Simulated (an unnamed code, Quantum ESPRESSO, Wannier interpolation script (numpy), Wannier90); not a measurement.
# 1T MoClI monolayer: anomalous Hall and Nernst conductivities from Wannier functions, part 3 of 3

Wanted: a Wannier model of 1T MoClI monolayer with spin–orbit coupling, checked against the run, and its Hall response.

Quantum ESPRESSO and Wannier90; PBE with U = 1 eV on Mo, plane waves, spinors with spin–orbit coupling; Wannier interpolation.

So far. Step 4 (Self-consistent run): The run ends ferromagnetic, in the typed pattern.

### Step 11. Berry-phase sums

Level of this step: Wannier interpolation of PBE+U plane-wave DFT on spinors with spin-orbit coupling, PseudoDojo norm-conserving fully relativistic potentials; rigid bands, intrinsic parts; majority spin along the axis (Wannier interpolation script (numpy)).

The Berry curvature peaks sharply where spin–orbit coupling splits states near the Fermi energy, so the sum is repeated on finer meshes, and a temperature smooths the occupation step.

A script takes Wannier90's subspace and gauge as they are, with no iterations of its own, and reads the exact spin matrices. Pairs of states closer than 0.02 eV are damped in the spin and orbital sums (the key broadening serves the optics alone). Meshes are rounded to multiples of the Wannier mesh, and the results are averaged over the point group, which imposes its zeros and equalities. The cell holds 16.1 Å along the normal, vacuum included. Logs give S/cm of that cell; tables and results give the sheet's conductance, and components with a current or field along the normal have no meaning. The axis is that of the majority spin, which the programs print as a positive magnetization.

Contents of berry.in:

```
seed = w
model = wannier90
reduce_mesh = true
fermi_energy = 1.23927
temperature = 300
threads = 4
electrons = 20
moments = -0.000 0.000 1.514  0.000 -0.000 0.023  0.000 -0.000 -0.001
meshes = 48 48 1  104 104 1  160 160 1
outer_window = -16.23 18.09
frozen_window = -16.23 3.42
broadening = 0.2
plane = -0.5 -0.5 -0.0  1 0 0  0 1 0
plane_points = 61
node_window = 0.2
node_mesh = 14
```

Command:

```sh
$ python berry.py berry.in
```

Log:

```text
Wannier interpolation of Berry-phase quantities

 bands 94, functions 28, k-points 16 (4 4 1), neighbours 8
 states in the outer window: 80 to 93; frozen: 25 to 27
 subspace: Omega_I = 33.8010 A^2 [...]; least singular value of the projections 1.75e-01; [...]; share on the trial orbitals 0.9244
 total spread 39.1875 A^2
   n      centre (A)                     spread (A^2)
   1    0.0000    0.0011    7.1218     3.0513
   2    0.0000    0.0027    6.8370     1.7445
   3    0.0000    0.0018    8.2321     1.3671
   4    0.0001    0.0143    8.2843     1.5322
   5    0.0000    0.0098    8.1223     1.4893
   6    0.0000    0.0200    8.1061     1.5903
[...]
sums are averaged over 6 operations of the point group (3 with time reversal)
 Fermi level of the model for 20 electrons at 300 K: 1.2493 eV (+10 meV from the typed one)
 model ready after 1 s

 anomalous Hall conductivity at the Fermi level (S/cm)
   mesh            T = 0: yz          zx          xy    |  T: yz          zx          xy       seconds   points summed
   48   48    1          0.0         0.0       -85.9  |         0.0         0.0       -81.1       0.9      2304
  104  104    1          0.0         0.0       -79.9  |         0.0         0.0       -77.2       0.8      2016
  160  160    1          0.0         0.0       -71.5  |         0.0         0.0       -77.3       1.7      4592
 mesh 48 48 1: spin Hall z:xy x:yz y:zx     -40.9      -1.9      -2.5; orbital      -5.8     -53.0      -0.9; Nernst   0.000   0.000  -0.220
 mesh 104 104 1: spin Hall z:xy x:yz y:zx     -39.9      -1.9      -2.5; orbital      -9.0     -53.1       2.2; Nernst   0.000   0.000  -0.208
 mesh 160 160 1: spin Hall z:xy x:yz y:zx     -39.9      -1.9      -2.5; orbital      -9.0     -53.1       2.2; Nernst   0.000   0.000  -0.210
 largest part removed by the averaging on the shifted mesh 48 48 1 (noise of model and mesh): ahc 0, shc 0, ohc 5

 at the Fermi level, T = 300 K: states below 20.000, density of states 0.938 /eV a cell
 anomalous Nernst conductivity yz zx xy (A/(m K)):     0.000     0.000    -0.210
 plasma energies xx yy zz (eV):    1.502    1.502    0.000
 spin moment of the model (muB):    0.000    0.000    1.997
 orbital moment about the atoms (muB):   0.0000   0.0000   0.0635
 spin Hall conductivity ((hbar/e) S/cm); rows current, columns field
   x         0.4        0.0        0.0
             0.0       -0.4       -1.9
             0.0        2.5        0.0
   y         0.0       -0.4        1.9
            -0.4        0.0        0.0
            -2.5        0.0        0.0
   z         0.0      -39.9        0.0
            39.9        0.0        0.0
             0.0        0.0        0.0
 orbital (atom-centred) Hall conductivity ((hbar/e) S/cm); rows current, columns field
   x        74.4        0.0        0.0
             0.0      -74.4      -53.1
             0.0       -2.2        0.0
   y         0.0      -74.4       53.1
           -74.4        0.0        0.0
             2.2        0.0        0.0
   z         0.0       -9.0        0.0
             9.0        0.0        0.0
             0.0        0.0        0.0
[...]
curvature map on 61 x 61 points: largest |Omega| x y z (A^2)        1.6        1.8       81.8

 touching points of neighbouring bands within 0.2 eV: 0 found (0 s; the search isn't exhaustive)
    k (fractional)              lower band  E-EF (eV)  Chern number

 done after 6 s
```

Run time: 6.4 s. Hardware: 4 threads of Arm Neoverse V2, shared host; peak memory 0.14 GiB.

The model follows the run's bands within 1.5 eV of the Fermi energy to 20 meV r.m.s. and 91 meV at worst, inside the 50 and 400 meV that were set as limits.

On the meshes from coarse to fine the Hall conductance at 300 K reads -0.338, -0.321 and -0.322 e²/h. The last step changes it by under 1 %, so at the Fermi energy the sum has settled for this model.

On the meshes from coarse to fine the spin Hall component z:xy at 300 K reads -0.170, -0.166 and -0.166 (hbar/e) e²/h. The last step changes it by under 1 %, so at the Fermi energy the sum has settled for this model.

T = 300 K, mesh [160, 160, 1]. Table of anomalous Hall conductivity, xy by shift of the Fermi energy, zero at the neutral filling:

| shift of the Fermi energy (eV) | anomalous Hall conductivity, xy (e²/h) |
| --- | --- |
| -1.50 | 0.246 |
| -1.25 | 0.139 |
| -1.00 | 0.038 |
| -0.75 | -0.001 |
| -0.50 | -0.017 |
| -0.25 | -0.17 |
| 0.00 | -0.322 |
| 0.25 | -0.4 |
| 0.50 | -0.829 |
| 0.75 | -0.058 |
| 1.00 | -1.53 |
| 1.25 | -0.161 |
| 1.50 | 0.514 |

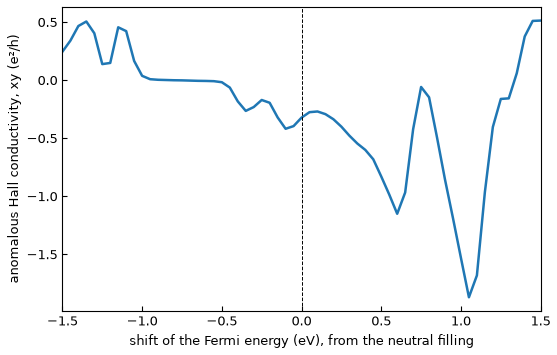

Anomalous Hall conductivity, xy, plotted against shift of the Fermi energy.

Bands and moments of 0 K. Table of anomalous Nernst conductivity, xy by T:

| T (K) | anomalous Nernst conductivity, xy (nA/K) |
| --- | --- |
| 50 | -0.081 |
| 100 | -0.155 |
| 150 | -0.223 |
| 200 | -0.279 |
| 300 | -0.339 |
| 400 | -0.324 |
| 500 | -0.261 |

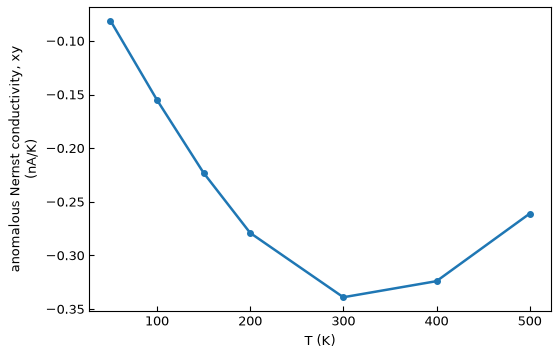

Anomalous Nernst conductivity, xy against T.

T = 300 K, mesh [160, 160, 1]. Spin Hall conductivity, z:xy against shift of the Fermi energy, zero at the neutral filling:

| shift of the Fermi energy (eV) | spin Hall conductivity, z:xy ((hbar/e) e²/h) |
| --- | --- |
| -1.4 | -0.239 |
| -1.2 | -0.0960 |
| -1.0 | -0.022 |
| -0.8 | -0.007 |
| -0.6 | -0.0130 |
| -0.4 | -0.099 |
| -0.2 | -0.109 |
| 0.0 | -0.166 |
| 0.2 | -0.176 |
| 0.4 | -0.311 |
| 0.6 | -0.545 |
| 0.8 | -0.581 |
| 1.0 | 0.302 |
| 1.2 | 0.195 |
| 1.4 | 0.00100 |

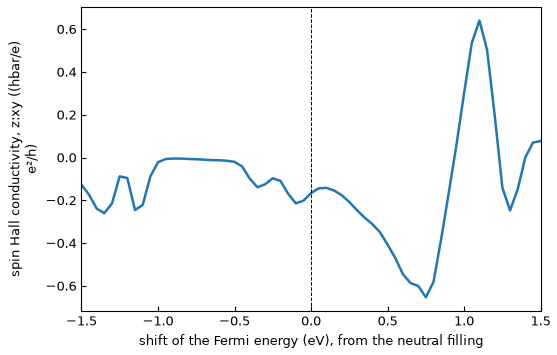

Spin Hall conductivity, z:xy, plotted against shift of the Fermi energy.

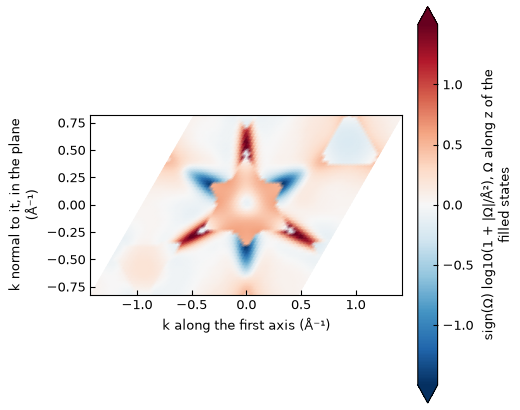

Sign(Ω) log10(1 + |Ω|/Å²), Ω along z of the filled states over k along [1.0, 0.0, 0.0] and k along [0.0, 1.0, 0.0].

### Step 12. Spin Hall conductivity by postw90

postw90 gives one component by its own formula, as a check of size and sign.

Contents of w.win:

```
(the same file with)
berry = true
berry_task = shc
shc_method = qiao
berry_kmesh = 48 48 1
shc_alpha = 1
shc_beta = 2
shc_gamma = 3
kubo_adpt_smr = false
kubo_smr_fixed_en_width = 0.1
fermi_energy_min = 0.2393
fermi_energy_max = 2.2393
fermi_energy_step = 0.1
```

Command:

```sh
$ OMP_NUM_THREADS=1 mpirun -n 4 postw90.x w > shc.out
```

Log:

```text
[excerpt: banners, tables of k-points and intermediate centres left out]
                                    SYSTEM
                                    ------
                              Lattice Vectors (Ang)
                    a_1     3.816724   0.000000   0.000000
                    a_2    -1.908362   3.305380  -0.000000
                    a_3     0.000000  -0.000000  16.130000
                   Unit Cell Volume:     203.49162  (Ang^3)
                        Reciprocal-Space Vectors (Ang^-1)
                    b_1     1.646225   0.950448   0.000000
                    b_2    -0.000000   1.900896   0.000000
                    b_3    -0.000000   0.000000   0.389534
 *----------------------------------------------------------------------------*
 |   Site       Fractional Coordinate          Cartesian Coordinate (Ang)     |
 +----------------------------------------------------------------------------+
 | mo   1   0.00000   0.00000   0.50690   |    0.00000  -0.00000   8.17633    |
 | cl   1   0.33333   0.66667   0.59065   |   -0.00000   2.20359   9.52711    |
 | i    1   0.66667   0.33333   0.40245   |    1.90836   1.10179   6.49156    |
 *----------------------------------------------------------------------------*
 *-------------------------------- POSTW90 -----------------------------------*
 |  Number of Wannier Functions               :                28             |
 |  Number of electrons per state             :                 1             |
 |  Scissor shift applied to conduction bands :             0.000             |
 |  Number of valence bands                   :       not defined             |
 |  Fermi energy     :      21 steps from    0.239 to    2.239 eV             |
 |  Output verbosity (1=low, 5=high)          :                 1             |
[... cut ...]
 | Completeness relation is fully satisfied [Eq. (B1), PRB 56, 12847 (1997)]  |
 +----------------------------------------------------------------------------+
 |                  b_k Vectors (Ang^-1) and Weights (Ang^2)                  |
 |                  ----------------------------------------                  |
 |            No.         b_k(x)      b_k(y)      b_k(z)        w_b           |
 |            ---        --------------------------------     --------        |
 +----------------------------------------------------------------------------+
 |                           b_k Directions (Ang^-1)                          |
 |                           -----------------------                          |
 |            No.           x           y           z                         |
 |            ---        --------------------------------                     |
 +----------------------------------------------------------------------------+
 Reading restart information from file w.chk :
 written on   at 22:35:19 ... done
 Reading overlaps from w.mmn in get_AA_R
 Computed and read Wannier centres different. This can happen for guiding_centres=T
 Reading spin matrices from w.spn in get_SS_R : Created
 Reading spin matrices from w.spn in get_SHC_R : Created
 Reading overlaps from w.mmn in get_SHC_R
 Properties calculated in module  b e r r y
   * Spin Hall Conductivity
     Qiao's SHC (Phys.Rev.B 98.214402)
     Fermi energy scan
 Calculation started
 Interpolation grid: 48 48 1
 Using fixed smearing
       fixed smearing width    0.100 eV
 Output data files related to Spin Hall conductivity:
   * w-shc-fermiscan.dat
 All done: postw90 exiting
```

Hardware: 4 MPI ranks.

T = 0 K, mesh [48, 48, 1]. Spin Hall conductivity, z:xy against shift of the Fermi energy, zero at the Fermi energy typed for the model:

| shift of the Fermi energy (eV) | spin Hall conductivity, z:xy ((hbar/e) e²/h) |
| --- | --- |
| -1.000 | 0.002 |
| -0.900 | 0.002 |
| -0.800 | 0 |
| -0.700 | -0.004 |
| -0.600 | -0.007 |
| -0.500 | -0.009 |
| -0.400 | -0.038 |
| -0.300 | -0.088 |
| -0.200 | -0.047 |
| -0.100 | -0.108 |
| 0.000 | -0.114 |
| 0.100 | -0.119 |
| 0.200 | -0.151 |
| 0.300 | -0.207 |
| 0.400 | -0.269 |
| 0.500 | -0.299 |
| 0.600 | -0.354 |
| 0.700 | -0.373 |
| 0.800 | -0.373 |
| 0.900 | -0.117 |
| 1.000 | 0.173 |

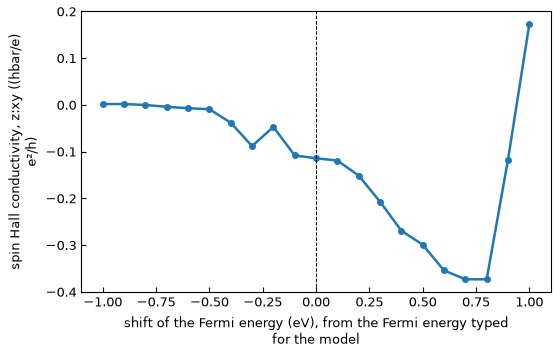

Spin Hall conductivity, z:xy against shift of the Fermi energy.

The scan is centred on the Fermi energy typed for the model. At zero temperature and on this coarse mesh it is a rough check: at zero shift it gives -0.114 against -0.166 from the script's dense sum.

### Step 13. A check by hand

The log gives -77.3 S/cm for a cell 16.13 Å high. A sheet's conductance is that value times the height: -77.3 S/cm × 16.13×10⁻⁸ cm = -1.246×10⁻⁵ S. One quantum is e²/h = 3.874×10⁻⁵ S, so the sheet carries -0.322 e²/h, whatever the vacuum.

### Step 14. What came out

```json
{
  "state": "ferromagnetic",
  "anomalous Hall conductivity at 300 K, σ_xy": "-0.322 e²/h",
  "anomalous Nernst conductivity at 300 K, α_xy": "-0.339 nA/K",
  "spin Hall conductivity z:xy (spin:current,field) at 300 K": "-0.166 (hbar/e) e²/h",
  "Wannier functions": "28, miss along the path 20 meV r.m.s. near the Fermi energy"
}
```

At 300 K the intrinsic Hall conductivity of the sheet is -0.322 e²/h. The spin Hall conductivity z:xy is -0.166 (hbar/e) e²/h. Within ±1.0 eV this spin Hall component is largest in size, about -0.65, with the Fermi energy shifted by 0.75 eV, and it changes sign in that range; away from zero shift the mesh wasn't checked. A shift of the Fermi energy by ±0.1 eV moves the largest component between -0.418 and -0.269 e²/h. The curvature on the map reaches about 82 Å². In the results only the spin Hall component with the spin along the moments is given; where spin–orbit splittings are small, it also hangs on the damping of close pairs (0.02 eV here). Only the intrinsic part is computed; wherever there are carriers, scattering adds side-jump and skew parts of either sign. The typed magnetic state was kept; it was not shown to be the lowest, and a real sample may order otherwise.

[Logs and program files are shortened in this print: banners, set-up blocks, solver, clock and traceback lines can be left out without a mark of their own.]

[Logs are printed without paths, hosts, clocks, repeated set-up lines and the standing remarks that a program may print on its own settings, such as how far it seeks lower states.]

[Hosts, paths, dates, database ids (printed as entryN), source tags and the programs' standing remarks are cut or masked in the printed files.]

[Where a cell is said to come from a database of computed structures, the database is the Materials Project.]

[Lattice constants of own cells that a recipe calls measured were typed without a cited source.]

[This study's Quantum ESPRESSO runs used version 7.5.]
